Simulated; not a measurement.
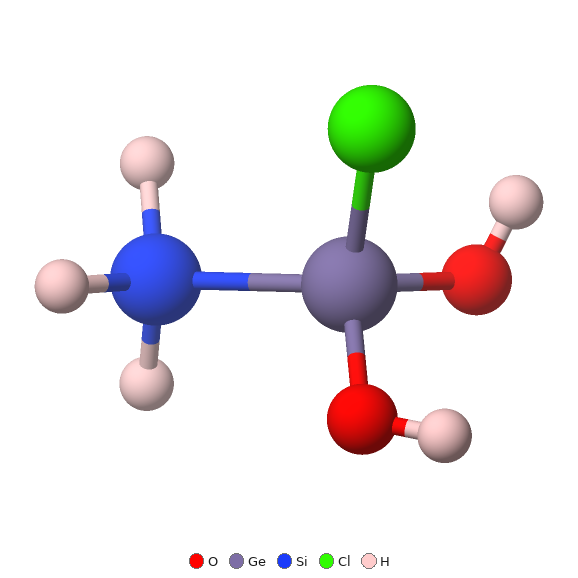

Starting geometry of the run.

The calculation was set up as follows.

```yaml
crystal:
  periodic: [false, false, false]
  atoms:
    - {symbol: O, position_ang: [-1.332106, 1.554241, 0.080372]}
    - {symbol: Ge, position_ang: [0.003162, 0.495441, -0.364684]}
    - {symbol: O, position_ang: [1.491719, 1.404559, -0.053870]}
    - {symbol: Si, position_ang: [-0.222218, -1.571736, 0.791264]}
    - {symbol: Cl, position_ang: [-0.000643, 0.167202, -2.512318]}
    - {symbol: H, position_ang: [-1.174680, 2.468237, -0.174881]}
    - {symbol: H, position_ang: [2.102036, 1.360392, -0.794896]}
    - {symbol: H, position_ang: [-1.528494, -2.167953, 0.424048]}
    - {symbol: H, position_ang: [-0.148460, -1.313283, 2.249457]}
    - {symbol: H, position_ang: [0.892784, -2.448299, 0.358406]}
basis:
  gaussian: {orbitals: "6-31G*"}
hamiltonian: {xc: {name: PBE}, dispersion: d3bjatm}
md: {timestep: 2 fs, n_steps: 30, ensemble: nvt_langevin, temperature: 300, initial_velocities: maxwell_boltzmann, friction: 0.01, seed: 174}
```

It was started with:

```sh
dft run in.yaml --threads 4 --pin off --events-out ev --progress --plain --max-ram 10444MiB
```

What the program printed (its end):

```
mean field -81065.43191791 eV, -2979.0996748599 hartree, gradient 9.8e-6 eV, S^2 0.000000; 1 other end points of the search recorded, 0 dependent functions left out
the calculation of the forces begins
reference -81065.43196140 eV, -2979.0996764580 hartree; 42, 42 occupied and 71, 71 virtual orbitals, 1290 factors
md step    30: t =    60.00 fs  T =   211.3 K  F+E_penalty+E_count = -81065.66829724 eV  E_kin = 0.273136 eV  (29 SCF iters, 3 dispersion substeps)
Total energy: -81065.66834072 eV, -2979.1083632380 hartree
Atom 0 at    -1.298862     1.570589     0.233790 Å, force     0.156480    -0.237983    -0.238931 eV/Å
Atom 1 at    -0.009092     0.460082    -0.340508 Å, force    -0.048629    -0.014209    -0.066852 eV/Å
Atom 2 at     1.572160     1.282038     0.026925 Å, force    -0.626532    -0.215981     0.092819 eV/Å
Atom 3 at    -0.345445    -1.611913     0.820824 Å, force    -0.312286    -0.117731    -0.057624 eV/Å
Atom 4 at     0.146567     0.266326    -2.601486 Å, force    -0.193554     0.006208     0.683637 eV/Å
Atom 5 at    -0.994089     2.458204    -0.031826 Å, force    -0.082559     0.454503    -0.010474 eV/Å
Atom 6 at     2.118707     0.825211    -0.635711 Å, force     0.740654     0.120438    -0.298884 eV/Å
Atom 7 at    -1.820638    -1.959972     0.969648 Å, force     0.435877     0.270469     0.161078 eV/Å
Atom 8 at     0.478333    -1.541022     2.079101 Å, force    -0.304794     0.043198    -0.003104 eV/Å
Atom 9 at     0.239315    -2.662910    -0.031594 Å, force     0.235343    -0.308912    -0.261664 eV/Å
Dipole moment:     0.106794    -0.215202     0.246323 e Å
```

The run converged.

Cost: the run behind this (10 atoms in its input) needed 44 s on 4 threads of Arm Neoverse V1. The host was shared with other jobs. The program was a development build.
